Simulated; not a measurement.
**Geometry relaxation of ZrNH3ClOF2**

ZrNH3ClOF2, multiplicity 2, computed with UHF/def2-SVP.

The input holds or restrains some coordinates. It belongs to a series of runs on one base structure; here: pulled along the bonds that form and break, towards end A. Figures and captions count atoms from 1; the log counts them from 0 in places.

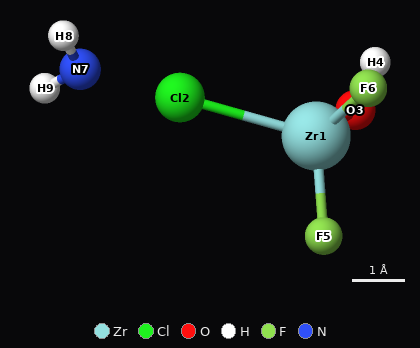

The input geometry (ball-and-stick view, seen at a tilt; atoms are numbered from 1 in the order of the input). Sticks mark near contacts. Bond lengths as drawn: Cl–Zr 2.77 Å, F–Zr 1.98 Å, H–N 1.06 Å, H–O 1.01 Å and O–Zr 2.07 Å.

## Summary

| quantity | value |
| --- | --- |
| outcome | converged under the restraints of the input |
| total energy | −22743.9592 eV |
| mean-field energy | −22743.9592 eV |
| ⟨S²⟩ | 0.758 |
| largest force (length of the vector) at the end, held atoms and coordinates included | 1.473 eV/Å |
| hardware | 4 threads of Arm Neoverse V1, 24 GiB of memory available, shared host |
| wall time | 40 s (CPU time 2.4 min) |
| peak memory | 0.39 GiB |

## Input file
```yaml
crystal:
  periodic: [false, false, false]
  atoms:
    - { symbol: Zr, position_ang: [0.0, 0.0, 0.0] }
    - { symbol: Cl, position_ang: [0.0, 0.0, 2.77] }
    - { symbol: O, position_ang: [1.952, 0.0, -0.6893] }
    - { symbol: H, position_ang: [2.2684, -0.9521, -0.806] }
    - { symbol: F, position_ang: [-0.9326, 1.6157, -0.6593] }
    - { symbol: F, position_ang: [-0.9326, -1.6157, -0.6593] }
    - { symbol: "N", position_ang: [0.0, 0.0, 4.8] }
    - { symbol: H, position_ang: [-0.496, -0.7725, 5.33] }
    - { symbol: H, position_ang: [0.496, 0.7725, 5.33] }
magnetization:
  spin_polarized: true
  initial_magnetization: 1
basis:
  gaussian: { orbitals: def2-SVP }
hamiltonian:
  xc: hf
relax:
  f_tol: 0.15
  max_steps: 25
  restrain:
    - { distance: [1, 6], at: 2.93, k: 30.0 }
    - { distance: [0, 1], at: 2.52, k: 30.0 }
```

Run as:
```bash
dft run input.yaml --threads 4 --pin off --max-ram 5120MiB --backend cpu --events-out ev --progress --plain --runs-dir out
```

## Log
```
The last accepted step is kept in [file] (removed where the run ends without a failure and the disk answers)
Engine: dft, aarch64-unknown-linux-gnu
Functional definition: HF
  exchange = exact_x
  correlation = 0
1264 factors; integrals over basis functions are off by at most 4.7e-4 eV
mean field evaluation 1: about -22729.8970 eV, gradient 4.6e1 eV
mean field evaluation 2: about -22729.9008 eV, gradient 4.6e1 eV
mean field evaluation 4: about -22739.2382 eV, gradient 3.8e0 eV
mean field evaluation 8: about -22739.4970 eV, gradient 1.8e-1 eV
mean field evaluation 16: about -22739.4964 eV, gradient 2.0e-5 eV
mean field evaluation 32: about -22735.6832 eV, gradient 5.2e0 eV
mean field evaluation 64: about -22739.3020 eV, gradient 5.9e0 eV
mean field evaluation 96: about -22737.9687 eV, gradient 2.4e0 eV
mean field evaluation 128: about -22738.2222 eV, gradient 3.2e-1 eV
mean field evaluation 160: about -22737.2588 eV, gradient 1.8e0 eV
mean field evaluation 192: about -22739.5115 eV, gradient 2.2e-1 eV
mean field evaluation 224: about -22739.2765 eV, gradient 2.2e0 eV
mean field evaluation 256: about -22739.4964 eV, gradient 1.1e-3 eV
mean field -22739.60323326 eV, -835.6650053657 hartree, gradient 5.5e-6 eV, S^2 0.797642; 4 other end points of the search recorded, 0 dependent functions left out
the calculation of the forces begins
reference -22739.60323326 eV, -835.6650053657 hartree; 33, 32 occupied and 87, 88 virtual orbitals, 1264 factors
relax step   1: F+E_penalty+E_count = -22739.60323326 eV  Δ(F+E_penalty+E_count) = +0.000e0 eV  max|allowed force component| = 9.280e0 eV/Å  E_restraint = 13.08750000 eV  max|allowed force component, restraints' pulls added| = 4.378e1 eV/Å  Δτ_max = 0.0000 Å  (443 SCF iters, accepted)
  distance Cl 1 - N 6 = 2.0300 Å
  distance Zr 0 - Cl 1 = 2.7700 Å
these checks for a lower state are left out or cut short: starts, cluster_reference, orbital_swaps, neighbouring_geometries, increment
1264 factors; integrals over basis functions are off by at most 7.6e-4 eV
mean field -22741.70338629 eV, -835.7421845661 hartree, gradient 1.3e-5 eV, S^2 0.758685; 1 other end points of the search recorded, 0 dependent functions left out
[... from here on the field's lines of each further geometry are left out, up to the last ...]
relax step   2: F+E_penalty+E_count = -22741.70338629 eV  Δ(F+E_penalty+E_count) = -2.100e0 eV  max|allowed force component| = 5.422e0 eV/Å  E_restraint = 5.12271520 eV  max|allowed force component, restraints' pulls added| = 2.421e1 eV/Å  Δτ_max = 0.1948 Å  (71 SCF iters, accepted)
relax step   3: F+E_penalty+E_count = -22742.63158730 eV  Δ(F+E_penalty+E_count) = -9.282e-1 eV  max|allowed force component| = 2.790e0 eV/Å  E_restraint = 1.21214631 eV  max|allowed force component, restraints' pulls added| = 6.992e0 eV/Å  Δτ_max = 0.1947 Å  (48 SCF iters, accepted)
relax step   4: F+E_penalty+E_count = -22743.12376562 eV  Δ(F+E_penalty+E_count) = -4.922e-1 eV  max|allowed force component| = 2.369e0 eV/Å  E_restraint = 0.05623487 eV  max|allowed force component, restraints' pulls added| = 1.496e0 eV/Å  Δτ_max = 0.1984 Å  (45 SCF iters, accepted)
relax step   5: F+E_penalty+E_count = -22743.60131536 eV  Δ(F+E_penalty+E_count) = -4.775e-1 eV  max|allowed force component| = 1.830e0 eV/Å  E_restraint = 0.04133349 eV  max|allowed force component, restraints' pulls added| = 9.809e-1 eV/Å  Δτ_max = 0.1940 Å  (45 SCF iters, accepted)
relax step   6: F+E_penalty+E_count = -22743.80444577 eV  Δ(F+E_penalty+E_count) = -2.031e-1 eV  max|allowed force component| = 1.594e0 eV/Å  E_restraint = 0.03717451 eV  max|allowed force component, restraints' pulls added| = 5.880e-1 eV/Å  Δτ_max = 0.1999 Å  (49 SCF iters, accepted)
relax step   7: F+E_penalty+E_count = -22743.72546608 eV  Δ(F+E_penalty+E_count) = +7.898e-2 eV  max|allowed force component| = 2.513e0 eV/Å  E_restraint = 0.05376058 eV  max|allowed force component, restraints' pulls added| = 2.660e0 eV/Å  Δτ_max = 0.1949 Å  (44 SCF iters, rejected (line search))
relax step   8: F+E_penalty+E_count = -22743.84926866 eV  Δ(F+E_penalty+E_count) = -4.482e-2 eV  max|allowed force component| = 1.564e0 eV/Å  E_restraint = 0.02963767 eV  max|allowed force component, restraints' pulls added| = 4.086e-1 eV/Å  Δτ_max = 0.0975 Å  (44 SCF iters, accepted)
relax step   9: F+E_penalty+E_count = -22743.89478830 eV  Δ(F+E_penalty+E_count) = -4.552e-2 eV  max|allowed force component| = 1.517e0 eV/Å  E_restraint = 0.02686856 eV  max|allowed force component, restraints' pulls added| = 3.026e-1 eV/Å  Δτ_max = 0.1000 Å  (42 SCF iters, accepted)
relax step  10: F+E_penalty+E_count = -22743.92380876 eV  Δ(F+E_penalty+E_count) = -2.902e-2 eV  max|allowed force component| = 1.489e0 eV/Å  E_restraint = 0.02242986 eV  max|allowed force component, restraints' pulls added| = 7.108e-1 eV/Å  Δτ_max = 0.1462 Å  (45 SCF iters, accepted)
relax step  11: F+E_penalty+E_count = -22743.94073640 eV  Δ(F+E_penalty+E_count) = -1.693e-2 eV  max|allowed force component| = 1.467e0 eV/Å  E_restraint = 0.02255511 eV  max|allowed force component, restraints' pulls added| = 5.581e-1 eV/Å  Δτ_max = 0.0515 Å  (39 SCF iters, accepted)
the calculation of the forces begins
reference -22743.95917626 eV, -835.8250833183 hartree; 33, 32 occupied and 87, 88 virtual orbitals, 1265 factors
relax step  12: F+E_penalty+E_count = -22743.95917626 eV  Δ(F+E_penalty+E_count) = -1.844e-2 eV  max|allowed force component| = 1.473e0 eV/Å  E_restraint = 0.02234486 eV  max|allowed force component, restraints' pulls added| = 1.172e-1 eV/Å  Δτ_max = 0.0740 Å  (45 SCF iters, accepted)
  distance Cl 1 - N 6 = 2.9427 Å
  distance Zr 0 - Cl 1 = 2.4836 Å
```

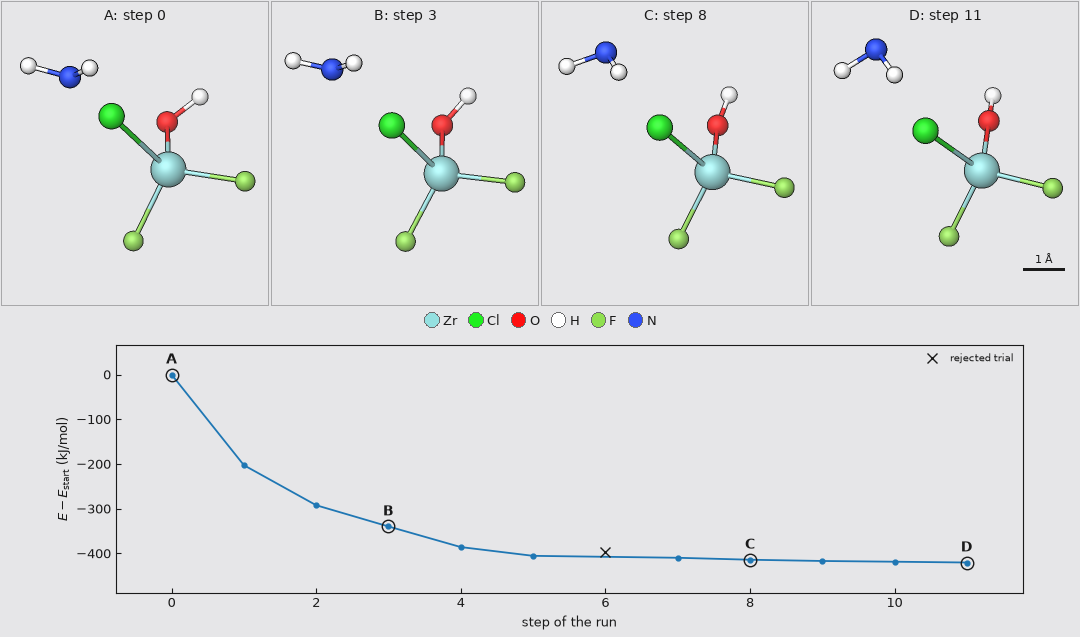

Frames of the restrained relaxation (ball-and-stick view, seen at a tilt) above the curves, on which the letters mark them (the first geometry is step 0 here and step 1 in the log).

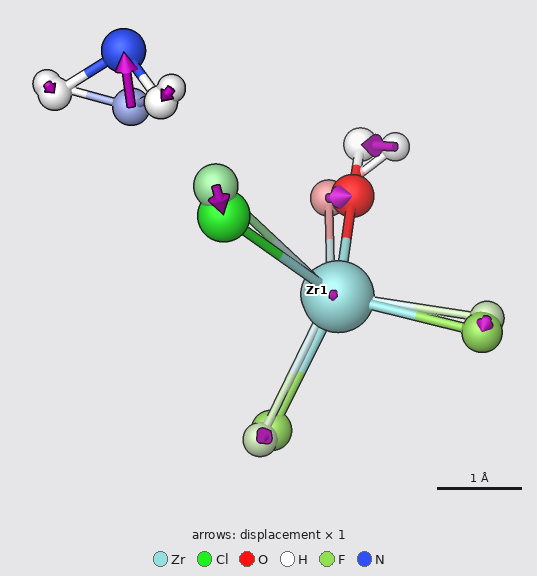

Start (faint) and end (solid) with the displacements as pink arrows, at true length (ball-and-stick view, seen at a tilt). The two geometries are laid on each other by the best rigid fit. Over 11 geometry steps the energy falls by 420.3 kJ/mol. The largest force component goes from 9.3 to 1.5 eV/Å. The line search rejected the trial step at point 6 (counted from 0) and went back. The largest move after the best rigid fit is that of N7, 0.71 Å. By element the largest moves are N 0.71 Å, H 0.56 Å, O 0.43 Å, Cl 0.39 Å, F 0.27 Å, Zr 0.10 Å. Among the contacts that change: Zr1–Cl2 2.770 → 2.484 Å, Zr1–O3 2.070 → 1.894 Å, Zr1–F5 1.979 → 1.900 Å, O3–H4 1.010 → 0.942 Å. Among the angles that change: Zr1–O3–H4 109.5° → 178.7°, H8–N7–H9 120.0° → 103.5°. (Atoms are counted from 1 in the order of the input.)

```
1265 factors; integrals over basis functions are off by at most 8.3e-4 eV
mean field -22743.95917626 eV, -835.8250833183 hartree, gradient 9.8e-6 eV, S^2 0.757787; 1 other end points of the search recorded, 0 dependent functions left out
the calculation of the forces begins
reference -22743.95917626 eV, -835.8250833183 hartree; 33, 32 occupied and 87, 88 virtual orbitals, 1265 factors
Total energy: -22743.95917626 eV, -835.8250833183 hartree
Atom 0 at    -0.066988    -0.070748    -0.018295 Å, force     0.055268     0.045753     1.071326 eV/Å
Atom 1 at    -0.204165     0.121326     2.454021 Å, force    -0.024559    -0.021785    -1.472987 eV/Å
Atom 2 at     1.719041    -0.351207    -0.583809 Å, force    -0.117190     0.019937     0.035574 eV/Å
Atom 3 at     2.607432    -0.509517    -0.854870 Å, force    -0.009121     0.006941     0.006533 eV/Å
Atom 4 at    -0.738116     1.514533    -0.821794 Å, force     0.008832    -0.002477    -0.000785 eV/Å
Atom 5 at    -1.140310    -1.522353    -0.608460 Å, force     0.001734     0.009430     0.000892 eV/Å
Atom 6 at     0.401106    -0.286154     5.304838 Å, force     0.092575    -0.063765     0.374769 eV/Å
Atom 7 at    -0.571466    -0.574964     5.272788 Å, force    -0.002995    -0.000269    -0.006813 eV/Å
Atom 8 at     0.348664     0.726985     5.271682 Å, force    -0.004545     0.006235    -0.008509 eV/Å
Dipole moment:     0.281227     0.118459    -0.419609 e Å
```

## Trajectory as extended XYZ (Å, eV, eV/Å), 12 frames, from step=1 to step=12
```
9
Properties=species:S:1:pos:R:3:forces:R:3 step=1 energy=-22739.60323
Zr    0.0000    0.0000    0.0000    0.5087   0.4963   0.0954
Cl    0.0000    0.0000    2.7700    0.0102  -0.0561  -9.2796
O     1.9520    0.0000   -0.6893   -2.0429  -3.1969   0.7593
H     2.2684   -0.9521   -0.8060   -0.4557   2.8560   0.1698
F    -0.9326    1.6157   -0.6593    0.9648  -1.6656   0.7639
F    -0.9326   -1.6157   -0.6593    1.0221   1.5544   0.7407
N     0.0000    0.0000    4.8000   -0.0162   0.0162   6.5649
H    -0.4960   -0.7725    5.3300    1.1666   1.8083   0.0936
H     0.4960    0.7725    5.3300   -1.1577  -1.8126   0.0920
9
Properties=species:S:1:pos:R:3:forces:R:3 step=2 energy=-22741.70339
Zr    0.0038    0.0031    0.0116    0.4521   0.3445   0.1153
Cl    0.0001   -0.0005    2.5752    0.0088  -0.0396  -5.4219
O     1.9334   -0.0165   -0.6822   -2.1086  -2.2886   0.7229
H     2.2675   -0.9381   -0.8057   -0.2162   1.9949   0.0864
F    -0.9252    1.6031   -0.6533    0.8945  -1.5000   0.6338
F    -0.9243   -1.6033   -0.6532    0.9727   1.4863   0.6518
N    -0.0001    0.0001    4.9224   -0.0009  -0.0026   0.4268
H    -0.4945   -0.7703    5.3506    0.4677   0.7334   1.3937
H     0.4946    0.7702    5.3506   -0.4701  -0.7284   1.3914
9
Properties=species:S:1:pos:R:3:forces:R:3 step=3 energy=-22742.63159
Zr    0.0114    0.0068   -0.0379    0.2410   0.1733   0.1625
Cl    0.0005   -0.0011    2.3804    0.0146  -0.0278  -2.0749
O     1.8968   -0.0404   -0.6728   -1.3265  -1.1895   0.3076
H     2.2694   -0.9190   -0.8061    0.1577   0.9286  -0.0309
F    -0.9128    1.5838   -0.6482    0.4063  -0.5850   0.1441
F    -0.9099   -1.5823   -0.6468    0.5087   0.7008   0.2149
N     0.0001   -0.0001    5.0449    0.0116  -0.0097  -2.7902
H    -0.4942   -0.7694    5.4013   -0.1885  -0.2780   2.0351
H     0.4940    0.7696    5.4012    0.1751   0.2872   2.0319
9
Properties=species:S:1:pos:R:3:forces:R:3 step=4 energy=-22743.12377
Zr   -0.0097    0.0163   -0.1845    0.1147   0.0368   1.7486
Cl   -0.0015   -0.0078    2.2825   -0.0161   0.0057  -1.8861
O     1.8373   -0.0816   -0.7573   -0.1475  -1.0289  -0.0771
H     2.3356   -0.9011   -0.8256   -0.0421   0.8778  -0.0552
F    -0.9043    1.5978   -0.7483    0.0455   0.0268  -0.2118
F    -0.9004   -1.5769   -0.7298    0.0414   0.0841  -0.1378
N     0.0066   -0.0045    5.1817    0.1034  -0.0762  -2.3693
H    -0.4985   -0.7631    5.5996    0.2769   0.5432   1.4931
H     0.4901    0.7688    5.5978   -0.3764  -0.4693   1.4956
9
Properties=species:S:1:pos:R:3:forces:R:3 step=5 energy=-22743.60131
Zr   -0.0297    0.0069   -0.2107    0.1419   0.1244   1.3838
Cl   -0.0173   -0.0234    2.2702   -0.0514   0.0353  -1.8296
O     1.7795   -0.1177   -0.8525    0.2576  -0.9809   0.1565
H     2.4031   -0.8505   -0.8723   -0.3593   0.8955  -0.1197
F    -0.8667    1.5857   -0.8733    0.0448  -0.0734  -0.0332
F    -0.9145   -1.5593   -0.8247   -0.0668   0.0157  -0.0327
N     0.0973   -0.0611    5.2330    0.1498  -0.2385   0.1388
H    -0.5228   -0.6822    5.7742    0.5335   0.9806   0.1277
H     0.4263    0.7495    5.7724   -0.6500  -0.7587   0.2084
9
Properties=species:S:1:pos:R:3:forces:R:3 step=6 energy=-22743.80445
Zr   -0.0348   -0.0321   -0.1599   -0.0365   0.0868   1.1390
Cl   -0.0510   -0.0252    2.3133   -0.0538   0.0418  -1.5939
O     1.7529   -0.1626   -0.8177    0.2445  -0.5880   0.1167
H     2.5104   -0.7337   -0.9032   -0.2535   0.4743  -0.0695
F    -0.8309    1.5500   -0.8536    0.0071  -0.0113  -0.0040
F    -1.0115   -1.5448   -0.7754    0.0206   0.0411   0.0054
N     0.2518   -0.1877    5.2403   -0.1427   0.0133   0.8491
H    -0.5996   -0.5397    5.6865    0.1983   0.0467  -0.2465
H     0.3679    0.7238    5.6859    0.0160  -0.1048  -0.1963
9
Properties=species:S:1:pos:R:3:forces:R:3 step=7 energy=-22743.72547 accepted=F
Zr   -0.0392   -0.0408   -0.0900    0.0037   0.0496   0.8637
Cl   -0.0564   -0.0212    2.3799   -0.0660   0.0460  -1.3665
O     1.7350   -0.1871   -0.7669    0.2395  -0.5011   0.1390
H     2.5302   -0.6925   -0.8967   -0.2742   0.4001  -0.0409
F    -0.8147    1.5400   -0.8052   -0.0074   0.0082   0.0384
F    -1.0408   -1.5291   -0.7233    0.0297   0.0468   0.0542
N     0.3847   -0.2911    5.2973   -2.5132   2.1021   1.4618
H    -0.6412   -0.4877    5.5139    1.7770  -0.3381  -0.5605
H     0.2977    0.7574    5.5072    0.8108  -1.8135  -0.5892
9
Properties=species:S:1:pos:R:3:forces:R:3 step=8 energy=-22743.84927
Zr   -0.0400   -0.0391   -0.1304    0.0047   0.0550   1.1547
Cl   -0.0657   -0.0185    2.3477   -0.0621   0.0433  -1.5640
O     1.7428   -0.1916   -0.7828    0.1255  -0.4086   0.1047
H     2.5340   -0.7000   -0.9057   -0.1428   0.3214  -0.0574
F    -0.8203    1.5449   -0.8336   -0.0049   0.0190  -0.0097
F    -1.0339   -1.5373   -0.7485    0.0006   0.0192   0.0038
N     0.3027   -0.2187    5.2632   -0.0514   0.0486   0.6864
H    -0.6116   -0.5287    5.5904    0.0784  -0.0354  -0.1597
H     0.3472    0.7369    5.6158    0.0520  -0.0625  -0.1587
9
Properties=species:S:1:pos:R:3:forces:R:3 step=9 energy=-22743.89479
Zr   -0.0486   -0.0447   -0.1014   -0.0298   0.0644   1.1627
Cl   -0.1107    0.0218    2.3779   -0.0513   0.0279  -1.5172
O     1.7337   -0.2294   -0.7281    0.1376  -0.3026   0.0646
H     2.5623   -0.6583   -0.8881   -0.1317   0.2397  -0.0335
F    -0.8036    1.5390   -0.8319   -0.0008   0.0162  -0.0125
F    -1.0601   -1.5330   -0.7119   -0.0085   0.0094  -0.0010
N     0.3450   -0.2498    5.2761   -0.0874   0.0712   0.6018
H    -0.6052   -0.5390    5.5075    0.1296  -0.0093  -0.1323
H     0.3424    0.7414    5.5160    0.0424  -0.1168  -0.1326
9
Properties=species:S:1:pos:R:3:forces:R:3 step=10 energy=-22743.92381
Zr   -0.0561   -0.0561   -0.0457   -0.0026   0.0865   0.9832
Cl   -0.1348    0.0525    2.4356   -0.0561   0.0067  -1.4890
O     1.7219   -0.2759   -0.6615   -0.5638   0.0585   0.2320
H     2.5714   -0.5982   -0.8788    0.5184  -0.0877  -0.1670
F    -0.7771    1.5253   -0.8187    0.0228  -0.0399   0.0568
F    -1.0863   -1.5229   -0.6772    0.0016   0.0288   0.0533
N     0.3881   -0.2823    5.3158   -0.6239   0.6275   0.4981
H    -0.6052   -0.5417    5.3764    0.5323  -0.0052  -0.0800
H     0.3333    0.7472    5.3702    0.1714  -0.6752  -0.0874
9
Properties=species:S:1:pos:R:3:forces:R:3 step=11 energy=-22743.94074
Zr   -0.0598   -0.0577   -0.0315   -0.0211   0.0876   0.9975
Cl   -0.1691    0.0897    2.4450   -0.0404  -0.0070  -1.4669
O     1.7213   -0.2935   -0.6282   -0.5581   0.0675   0.2181
H     2.5797   -0.5779   -0.8612    0.5262  -0.0890  -0.1653
F    -0.7685    1.5176   -0.8247    0.0145  -0.0122   0.0350
F    -1.0977   -1.5234   -0.6505   -0.0041   0.0103   0.0390
N     0.3964   -0.2897    5.3074   -0.3632   0.4317   0.4210
H    -0.5921   -0.5529    5.3284    0.3262  -0.0169  -0.0359
H     0.3450    0.7357    5.3313    0.1201  -0.4719  -0.0425
9
Properties=species:S:1:pos:R:3:forces:R:3 step=12 energy=-22743.95918
Zr   -0.0670   -0.0707   -0.0183    0.0553   0.0458   1.0713
Cl   -0.2042    0.1213    2.4540   -0.0246  -0.0218  -1.4730
O     1.7190   -0.3512   -0.5838   -0.1172   0.0199   0.0356
H     2.6074   -0.5095   -0.8549   -0.0091   0.0069   0.0065
F    -0.7381    1.5145   -0.8218    0.0088  -0.0025  -0.0008
F    -1.1403   -1.5224   -0.6085    0.0017   0.0094   0.0009
N     0.4011   -0.2862    5.3048    0.0926  -0.0638   0.3748
H    -0.5715   -0.5750    5.2728   -0.0030  -0.0003  -0.0068
H     0.3487    0.7270    5.2717   -0.0045   0.0062  -0.0085
```
